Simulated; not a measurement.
# Nudged elastic band, with input and output: C₂H₆GeO₂ (part 2 of 2)

Continued. System: C₂H₆GeO₂. Method: RKS B3LYP-D4/def2-SVP. It belongs to a series of runs on one base structure; here: band between the two ends.

Geometry of the input (Å):
```
Ge -1.7176  0.4161  0.7006
O  0.0736  0.5859  0.8099
C  0.9098  -0.3531  0.2534
C  1.4251  -0.1943  -1.1181
O  2.2191  0.0724  0.0461
H  -2.2503  1.6199  1.4858
H  -2.1303  0.4555  -0.7866
H  -2.1291  -0.9277  1.3403
H  0.8124  -1.3623  0.6910
H  1.1200  0.6939  -1.6861
H  1.7327  -1.0635  -1.7156
```

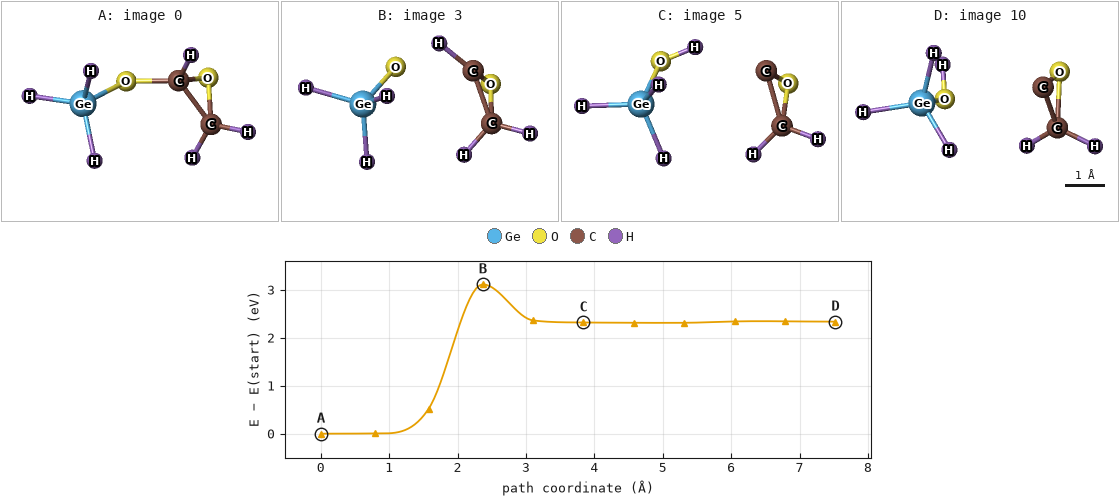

Images of the last band (counted from 0; ball-and-stick, seen at a tilt) above the energy along the path; the line is a cubic interpolation that uses the forces. The highest image is number 3, 3.114 eV above the start and 0.777 eV above the end (the climbing image); the end lies 2.337 eV above the start. The path is 7.52 Å long. The band converged in 26 iterations.

```
Total energy: -62769.42860051 eV, -2306.7339544221 hartree
Atom 0 at    -1.653965     0.478890     0.697626 Å, force    -0.000009    -0.000048    -0.006859 eV/Å
Atom 1 at     0.058286     0.596407     1.183913 Å, force    -0.002741    -0.000694    -0.003548 eV/Å
Atom 2 at     1.366465    -0.612774     0.237561 Å, force    -0.005726    -0.005209    -0.005713 eV/Å
Atom 3 at     1.306894    -0.457734    -1.210569 Å, force     0.002353     0.005393     0.003447 eV/Å
Atom 4 at     2.340995     0.061565    -0.293553 Å, force    -0.000432     0.000632    -0.001290 eV/Å
Atom 5 at    -2.506676     1.265257     1.715821 Å, force     0.001746    -0.001669     0.001340 eV/Å
Atom 6 at    -1.828156     1.087821    -0.718681 Å, force     0.001198     0.004021     0.001641 eV/Å
Atom 7 at    -2.110323    -1.003263     0.653220 Å, force     0.000725    -0.001577     0.003872 eV/Å
Atom 8 at     0.775507    -0.523286     1.265615 Å, force     0.002532     0.001318     0.006365 eV/Å
Atom 9 at     0.673115     0.319882    -1.646956 Å, force    -0.000981    -0.001179    -0.001201 eV/Å
Atom 10 at     1.643359    -1.269967    -1.863295 Å, force     0.001335    -0.000987     0.001945 eV/Å
Dipole moment:    -0.000287    -0.354233    -0.509958 e Å
this run last wrote the band of iteration 26 to [file]; this run last wrote the band within `neb.f_tol` of iteration 24 to [file]
```

**The last band as extended XYZ (Å, eV, eV/Å)**
```
11
Properties=species:S:1:pos:R:3:forces:R:3 image=0 energy=-62772.54212
Ge   -1.7176    0.4161    0.7006   -0.0018   0.0019  -0.0020
O     0.0736    0.5859    0.8099    0.0002   0.0011   0.0008
C     0.9098   -0.3531    0.2534    0.0060  -0.0016   0.0034
C     1.4251   -0.1943   -1.1181    0.0026  -0.0032  -0.0009
O     2.2191    0.0724    0.0461   -0.0047   0.0008   0.0021
H    -2.2503    1.6199    1.4858    0.0000  -0.0001   0.0002
H    -2.1303    0.4555   -0.7866    0.0010  -0.0012   0.0008
H    -2.1291   -0.9277    1.3403    0.0005   0.0004  -0.0006
H     0.8124   -1.3623    0.6910    0.0006  -0.0008  -0.0012
H     1.1200    0.6939   -1.6861   -0.0020   0.0032  -0.0016
H     1.7327   -1.0635   -1.7156   -0.0022  -0.0004  -0.0010
11
Properties=species:S:1:pos:R:3:forces:R:3 image=1 energy=-62772.53674
Ge   -1.6744    0.4529    0.6447   -0.0038   0.0073  -0.0006
O     0.1054    0.5862    0.9005   -0.0004  -0.0059   0.0028
C     0.9715   -0.3222    0.3388   -0.0029   0.0014  -0.0020
C     1.3125   -0.2829   -1.0953    0.0022   0.0005   0.0039
O     2.1986    0.1934   -0.0755   -0.0007   0.0018   0.0010
H    -2.2708    1.4799    1.6143    0.0036   0.0046   0.0003
H    -1.9878    0.7905   -0.8281   -0.0012  -0.0118  -0.0036
H    -2.1188   -0.9885    0.9755   -0.0012   0.0018   0.0054
H     1.0340   -1.2750    0.8916    0.0011  -0.0064  -0.0069
H     0.8590    0.4976   -1.7203    0.0031   0.0040  -0.0008
H     1.6362   -1.1891   -1.6256    0.0002   0.0027   0.0005
11
Properties=species:S:1:pos:R:3:forces:R:3 image=2 energy=-62772.01765
Ge   -1.6310    0.4877    0.6413    0.1091   0.0595  -0.1705
O     0.1500    0.6408    0.9364    0.3277   0.2127  -1.0202
C     1.0617   -0.3171    0.3575   -1.1945   1.1599   0.4329
C     1.2692   -0.4247   -1.1155   -0.1891   0.1447   0.3797
O     2.2392    0.1351   -0.2168   -0.4106   0.3121   0.3120
H    -2.4288    1.2601    1.7159    0.3269   0.0057   0.0026
H    -1.8639    1.0979   -0.7501   -0.1483   0.0048  -0.1212
H    -2.0763   -0.9965    0.6596    0.1515   0.0145   0.0123
H     1.0456   -0.9817    1.2015    1.1106  -1.8501  -0.2451
H     0.7012    0.3270   -1.6821    0.1016   0.0155  -0.1501
H     1.5986   -1.2858   -1.7269   -0.1849  -0.0792   0.5675
11
Properties=species:S:1:pos:R:3:forces:R:3 image=3 energy=-62769.42834
Ge   -1.6540    0.4789    0.6976    0.0000   0.0000  -0.0069
O     0.0583    0.5964    1.1839   -0.0027  -0.0007  -0.0035
C     1.3665   -0.6128    0.2376   -0.0057  -0.0052  -0.0057
C     1.3069   -0.4577   -1.2106    0.0024   0.0054   0.0034
O     2.3410    0.0616   -0.2936   -0.0004   0.0006  -0.0013
H    -2.5067    1.2653    1.7158    0.0017  -0.0017   0.0013
H    -1.8282    1.0878   -0.7187    0.0012   0.0040   0.0016
H    -2.1103   -1.0033    0.6532    0.0007  -0.0016   0.0039
H     0.7755   -0.5233    1.2656    0.0025   0.0013   0.0064
H     0.6731    0.3199   -1.6470   -0.0010  -0.0012  -0.0012
H     1.6434   -1.2700   -1.8633    0.0013  -0.0010   0.0019
11
Properties=species:S:1:pos:R:3:forces:R:3 image=4 energy=-62770.17981
Ge   -1.7057    0.4689    0.7563   -0.0150  -0.0050   0.0277
O    -0.0391    0.6275    1.3918   -0.0592   0.0406   0.0696
C     1.6058   -0.8183    0.1253    0.0783  -0.0720  -0.0465
C     1.3794   -0.4873   -1.3142    0.0271  -0.0110  -0.0268
O     2.4876   -0.0816   -0.4394    0.0582  -0.0433  -0.0559
H    -2.6116    1.2677    1.7096   -0.0389   0.0017  -0.0078
H    -1.7572    1.0887   -0.6614    0.0203  -0.0088   0.0169
H    -2.1238   -1.0165    0.6890   -0.0004  -0.0068   0.0107
H     0.4660   -0.2144    1.4336   -0.0938   0.0913   0.0597
H     0.7073    0.3285   -1.5943    0.0136  -0.0016   0.0185
H     1.6568   -1.2205   -2.0757    0.0098   0.0147  -0.0663
11
Properties=species:S:1:pos:R:3:forces:R:3 image=5 energy=-62770.22294
Ge   -1.7602    0.4418    0.8463    0.0031  -0.0014   0.0073
O    -0.1535    0.5790    1.6193   -0.0109   0.0016   0.0017
C     1.5649   -0.8518    0.0023   -0.0063   0.0069  -0.0175
C     1.4588   -0.4112   -1.4239    0.0071   0.0025   0.0281
O     2.5995   -0.2940   -0.5013    0.0056  -0.0063  -0.0036
H    -2.6619    1.4352    1.5978   -0.0011   0.0045  -0.0027
H    -1.6669    0.8436   -0.6480    0.0028  -0.0062  -0.0014
H    -2.3050   -1.0011    0.9530   -0.0025  -0.0003   0.0047
H     0.4070   -0.2063    1.4629    0.0018  -0.0044   0.0008
H     0.9745    0.5411   -1.6566    0.0025   0.0005  -0.0119
H     1.6082   -1.1335   -2.2312   -0.0022   0.0027  -0.0056
11
Properties=species:S:1:pos:R:3:forces:R:3 image=6 energy=-62770.22920
Ge   -1.8012    0.4156    0.8770    0.0005   0.0017  -0.0095
O    -0.1606    0.5000    1.5853   -0.0002   0.0002   0.0020
C     1.5238   -0.9153   -0.0729   -0.0006   0.0045  -0.0016
C     1.5215   -0.3213   -1.4449   -0.0012  -0.0027  -0.0055
O     2.6230   -0.3969   -0.4727    0.0010  -0.0011   0.0018
H    -2.5315    1.6533    1.4233    0.0003  -0.0024   0.0034
H    -1.7211    0.4861   -0.6691    0.0007  -0.0040  -0.0019
H    -2.5208   -0.8887    1.2910   -0.0020   0.0032   0.0063
H     0.3566   -0.3118    1.4174   -0.0004  -0.0020  -0.0005
H     1.1251    0.6867   -1.5941    0.0015   0.0018   0.0048
H     1.6507   -0.9650   -2.3197    0.0002   0.0008   0.0006
11
Properties=species:S:1:pos:R:3:forces:R:3 image=7 energy=-62770.22942
Ge   -1.7994    0.3882    0.8661    0.0158   0.0148   0.0201
O    -0.1168    0.4840    1.4802   -0.0198  -0.0237  -0.0114
C     1.4527   -1.0271   -0.1555    0.0055  -0.0023   0.0016
C     1.5279   -0.2243   -1.4144    0.0017   0.0028   0.0042
O     2.6044   -0.5671   -0.4726    0.0035   0.0076  -0.0033
H    -2.4060    1.7650    1.1818    0.0009   0.0057  -0.0036
H    -1.7959    0.1347   -0.6613   -0.0051  -0.0038   0.0053
H    -2.5778   -0.7387    1.5824   -0.0043  -0.0021  -0.0108
H     0.3367   -0.3754    1.3879    0.0040   0.0059   0.0045
H     1.2368    0.8292   -1.3906   -0.0021  -0.0004  -0.0070
H     1.6029   -0.7258   -2.3833   -0.0001  -0.0046   0.0004
11
Properties=species:S:1:pos:R:3:forces:R:3 image=8 energy=-62770.20107
Ge   -1.7469    0.3856    0.8190    0.0049   0.0054   0.0186
O    -0.0379    0.6875    1.3040   -0.0066  -0.0039   0.0021
C     1.1830   -1.1916   -0.2982    0.0143   0.0063   0.0036
C     1.5070   -0.2211   -1.3922   -0.0042  -0.0021   0.0069
O     2.4079   -0.8231   -0.4012    0.0111   0.0065  -0.0021
H    -2.4857    1.6924    1.1546    0.0007   0.0082  -0.0105
H    -1.8190    0.0971   -0.6962    0.0022  -0.0012   0.0029
H    -2.3134   -0.8015    1.6261   -0.0097  -0.0005  -0.0059
H     0.3915   -0.1471    1.5441   -0.0013  -0.0170  -0.0076
H     1.3132    0.8412   -1.2251   -0.0034   0.0019  -0.0067
H     1.6657   -0.5766   -2.4141   -0.0079  -0.0038  -0.0014
11
Properties=species:S:1:pos:R:3:forces:R:3 image=9 energy=-62770.19829
Ge   -1.7178    0.3674    0.7917    0.0026  -0.0046   0.0091
O     0.0180    0.7778    1.0824    0.0005   0.0030  -0.0071
C     0.9253   -1.2595   -0.4645   -0.0040  -0.0004  -0.0061
C     1.5302   -0.2431   -1.3864   -0.0005  -0.0041   0.0054
O     2.1800   -1.0149   -0.3217   -0.0031  -0.0022   0.0015
H    -2.5450    1.5802    1.2672   -0.0013  -0.0003  -0.0030
H    -1.8910    0.1624   -0.7227   -0.0027   0.0049   0.0013
H    -2.0937   -0.8937    1.5938    0.0036  -0.0046  -0.0027
H     0.4215    0.1841    1.7286   -0.0008   0.0061   0.0030
H     1.4047    0.8160   -1.1514    0.0027   0.0004  -0.0010
H     1.8333   -0.5340   -2.3964    0.0031   0.0018  -0.0004
11
Properties=species:S:1:pos:R:3:forces:R:3 image=10 energy=-62770.20533
Ge   -1.7463    0.3531    0.8000   -0.0004   0.0008  -0.0021
O    -0.0140    0.8608    0.8987    0.0021  -0.0047   0.0128
C     0.7959   -1.2591   -0.5618    0.0052  -0.0006   0.0017
C     1.6122   -0.3006   -1.3765   -0.0015   0.0019   0.0011
O     2.0403   -1.1421   -0.2545   -0.0061  -0.0017  -0.0012
H    -2.5974    1.4159    1.5339    0.0007  -0.0002  -0.0010
H    -2.0698    0.3467   -0.7000   -0.0009  -0.0004   0.0006
H    -1.9395   -1.0255    1.4592    0.0008   0.0004   0.0005
H     0.4136    0.5418    1.7047   -0.0023   0.0038  -0.0100
H     1.5567    0.7636   -1.1376    0.0015  -0.0019  -0.0037
H     2.0139   -0.6117   -2.3455    0.0008   0.0024   0.0014
```

**Results in brief**

```tsv
quantity	value
outcome	converged
highest image above the start	3.114 eV
highest image above the end	0.777 eV
hardware	2 threads of AMD EPYC (Zen 5), 16 GiB of memory available, shared host
wall time	4.5 min (CPU time 8.7 min)
peak memory	0.35 GiB
```

**Notes**

Whether the highest image is a saddle point, and of what order, was not checked.
